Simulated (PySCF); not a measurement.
# EPR calculation of GeB2SiH6O3F

- system: GeB2SiH6O3F, multiplicity 2
- method: UKS BHandHLYP, IGLO-III on B F O Si, def2-TZVP-core on Ge, pcH-1 on H, non-relativistic, mean-field spin-orbit, GIAO (PySCF 2.14.0)

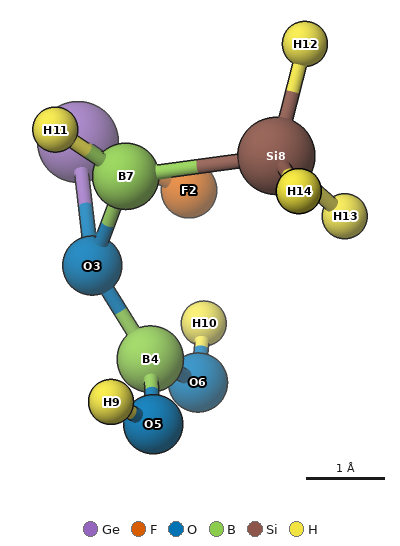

Figure 1. The structure (ball-and-stick view, seen at an oblique angle; atoms are numbered from 1 in the order of the input). Sticks mark near contacts.

**Input file**
```
{"job": {"kind": "epr", "xc": "BHandHLYP"}, "charge": 0, "multiplicity": 2}
Ge     0.033352     1.412162    -2.056575
F      0.353874     2.485640    -0.652700
O      0.776418    -0.250259    -0.938037
B      1.570024    -0.216564     0.251734
O      1.864602    -1.396657     0.838183
O      2.029071     0.935410     0.749729
B     -0.656132    -0.512535    -0.970259
Si    -1.793426    -0.273165     0.682165
H      1.547058    -2.157607     0.343776
H      1.584282     1.711301     0.369843
H     -1.024304    -1.111063    -1.960636
H     -3.122346     0.314883     0.323617
H     -1.117500     0.627986     1.668542
H     -2.051676    -1.584086     1.365008
```

The first line tells a small driver script what to run in PySCF; the rest is the geometry in Å.

Command:
```bash
OMP_NUM_THREADS=1 python <driver script> task.json out
```

**Output**
```
UKS, coarse grid
  cycle   1  E = -2745.24237410  |g| = 1.31e+00
  cycle   2  E = -2745.15838534  |g| = 1.13e+00
  cycle   3  E = -2745.48456475  |g| = 2.62e-01
  cycle   4  E = -2745.50286289  |g| = 7.18e-02
  cycle   5  E = -2745.50429258  |g| = 1.42e-02
  cycle   6  E = -2745.50440893  |g| = 4.68e-03
  cycle   7  E = -2745.50443022  |g| = 2.18e-03
  cycle   8  E = -2745.50443829  |g| = 9.37e-04
UKS, final grid
  cycle   1  E = -2745.50445662  |g| = 6.84e-04
  cycle   2  E = -2745.50445721  |g| = 7.59e-04
  cycle   3  E = -2745.50445750  |g| = 2.32e-04
  cycle   4  E = -2745.50445775  |g| = 1.21e-04
  cycle   5  E = -2745.50445777  |g| = 3.06e-05
  cycle   6  E = -2745.50445777  |g| = 1.35e-05
E = -2745.50445777 Eh   <S^2> = 0.7599 (exact 0.7500)
g shifts (ppm)      1          2          3
  rmc          -153       -153       -153
  gc             18         34          2
  oz_so      -27882      -5282       2117
  total      -28013      -5397       1969
hyperfine (MHz)  atom isotope    a_iso     a_fc   dipolar eigenvalues
    0  73Ge      14.06       8.84    -60.75     27.91     32.84
    1   19F      68.57      63.88    -87.95    -70.18    158.13
    2   17O     -11.74     -11.27    -18.63      9.01      9.62
    3   11B       2.55       2.55     -0.96     -0.86      1.82
    4   17O      -0.40      -0.47     -1.42      0.52      0.90
    5   17O      -0.16      -0.15     -0.59      0.21      0.37
    6   11B       7.40       7.35    -17.77    -17.16     34.93
    7  29Si      14.14      14.18     -1.31     -0.87      2.19
    8    1H      -0.09      -0.06     -1.52     -0.89      2.41
    9    1H       0.06       0.05     -2.08     -1.55      3.63
   10    1H       6.14       6.05    -10.40      3.16      7.23
   11    1H       8.90       8.89     -2.01     -1.04      3.05
   12    1H      -0.91      -0.92     -1.82     -1.01      2.84
   13    1H      44.49      44.49     -1.44     -0.56      2.00
```

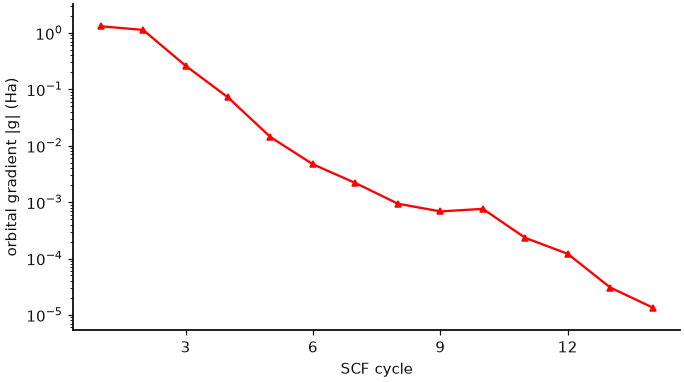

Figure 2. Convergence of the self-consistent field: orbital gradient |g| against the SCF cycle. All cycles printed in the log are drawn one after another.

**Results in brief**

| quantity | value |
| --- | --- |
| outcome | converged |
| total energy | −2745.504458 hartree |
| ⟨S²⟩ | 0.760 |
| isotropic g | 1.9918 |
| hardware | 1 CPU thread, shared host |
| wall time | 5.9 min |
| peak memory | 2 GiB |

Hardware used: one thread of Arm Neoverse V1. The machine was shared with other jobs.
